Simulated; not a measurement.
**C4H10O (SMILES CCCCO): density, localisation and related maps**

Input

```
crystal:
  periodic: [false, false, false]
  atoms:
    - { symbol: C, position_ang: [-2.1868, -0.0952, 0.2157] }
    - { symbol: C, position_ang: [-0.8572, -0.0434, -0.5197] }
    - { symbol: C, position_ang: [0.3175, 0.0187, 0.4523] }
    - { symbol: C, position_ang: [1.6508, 0.0707, -0.2802] }
    - { symbol: O, position_ang: [2.6991, 0.1269, 0.6774] }
    - { symbol: H, position_ang: [-2.2457, -0.9797, 0.858] }
    - { symbol: H, position_ang: [-3.0141, -0.1392, -0.4995] }
    - { symbol: H, position_ang: [-2.3246, 0.7932, 0.8403] }
    - { symbol: H, position_ang: [-0.8437, 0.834, -1.1767] }
    - { symbol: H, position_ang: [-0.7652, -0.929, -1.1591] }
    - { symbol: H, position_ang: [0.2262, 0.8973, 1.1032] }
    - { symbol: H, position_ang: [0.304, -0.8514, 1.1207] }
    - { symbol: H, position_ang: [1.7125, 0.9592, -0.9165] }
    - { symbol: H, position_ang: [1.7917, -0.8214, -0.8987] }
    - { symbol: H, position_ang: [3.5356, 0.1592, 0.1827] }
basis:
  gaussian:
    orbitals: def2-SVP
hamiltonian:
  xc: r2scan0
output:
  orbitals: {}
  forces: true
```

Launched as:

```sh
python methods_c4h10o.py
```

Not at a stationary point (largest force 1.3 eV/Å).

Computed with SCF r2SCAN0, Gaussian basis.

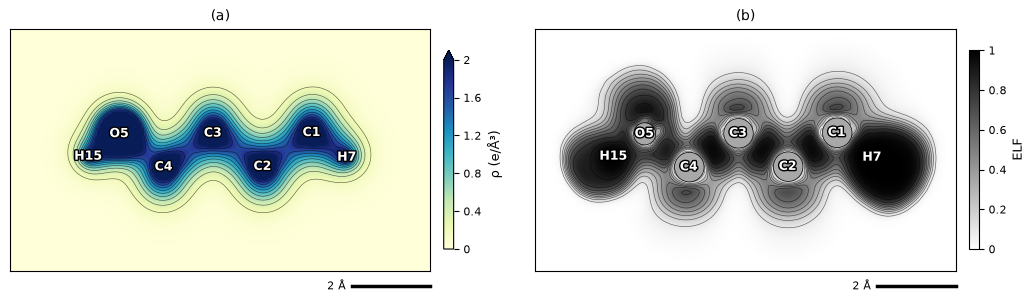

Figure 1. (a) electron density; (b) ELF on the plane of atoms C2, C1 and H7. Grey discs cover the atomic cores in the ELF map.

### Describe what can be read from this map.

The section cuts through C, O and H sites.
C–O (1.42 Å): ρ at the midpoint is about 2 e/Å³, with its minimum of 1.7 e/Å³ about 0.5 Å from C; the ELF peaks at about 0.90 between the atoms; a shared but strongly polarised pair.
C–C (1.52 Å): ρ at the midpoint is about 1.7 e/Å³; the ELF peaks at about 0.95 between the atoms (a covalent bond).
O–H (0.97 Å): ρ at the midpoint is about 3.6 e/Å³; the ELF climbs to about 1 towards the hydrogen, as it does in any bond to H: a covalent bond by its length.
C–H (1.09 Å): ρ at the midpoint is about 1.9 e/Å³; the ELF climbs to about 1 towards the hydrogen; a covalent bond by its length.
The ELF also peaks beside O5, away from the bonds: lone-pair regions.

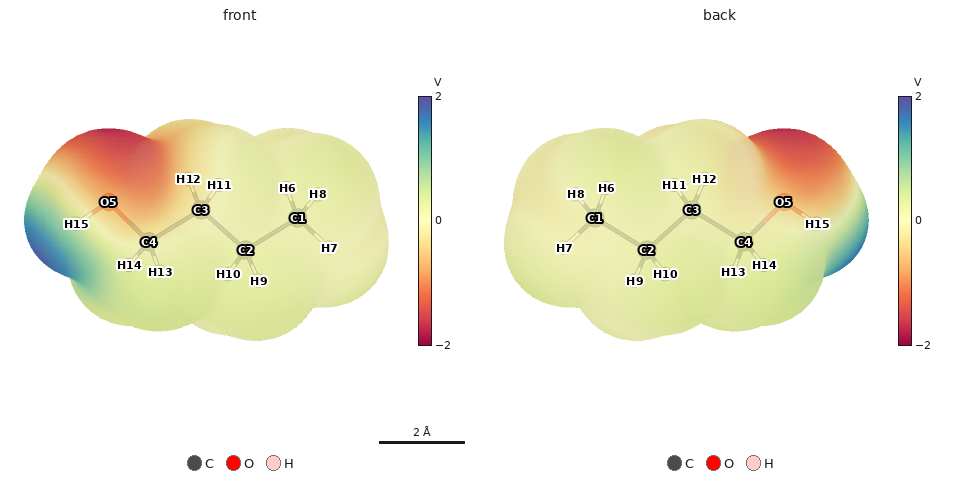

Figure 2. The electrostatic potential painted on the density surface at 0.001 e/bohr³, seen from the front and from behind; red is negative and blue positive.

### Which sites attract a positive test charge, and which a negative one?

A positive charge is drawn to the negative regions and a negative charge to the positive ones. The most negative region (about −1.7 V) lies over O5, the most positive (about +1.8 V) over H15. O5 is a likely acceptor of a hydrogen bond.

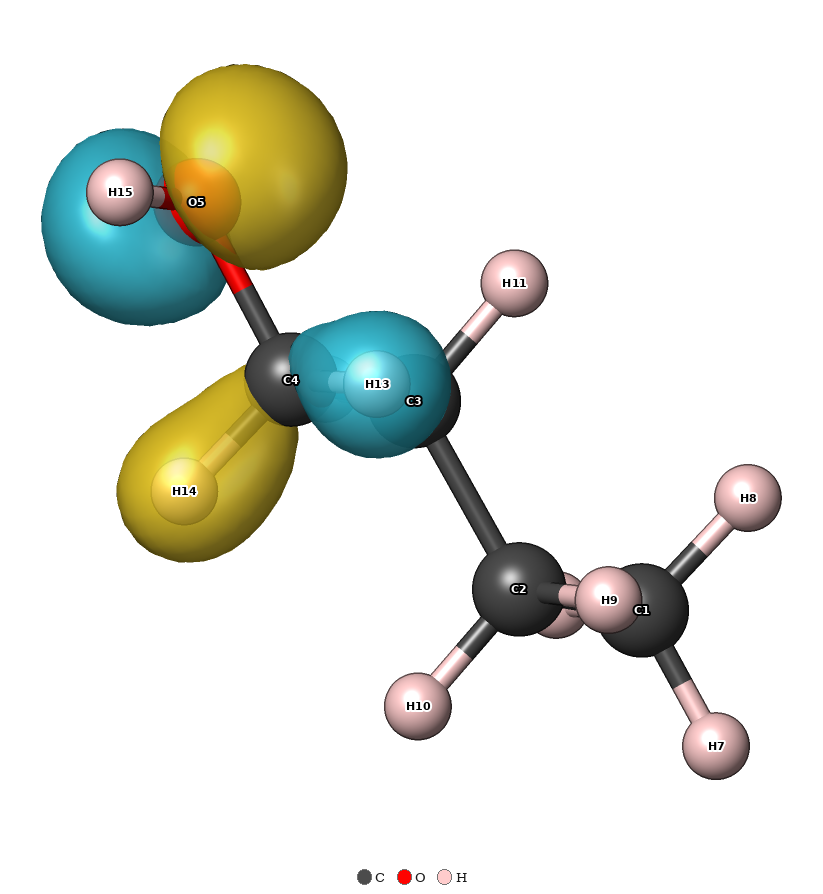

Figure 3. The HOMO at ±0.2 Å⁻³ᐟ² (yellow and cyan are the two phases), seen at an oblique angle.

### Where does this orbital lie, and at what energy?

By Hirshfeld shares it lies mainly on O5 (about 65 %), C4 (about 15 %), H13 (about 5 %) and H14 (about 5 %). Its energy is −7.74 eV.

Time and hardware: the run behind this (15 atoms in its input) took 11 s of wall time on one thread of Arm Neoverse V1. The host was shared, so the time is rough. The program was a development build.
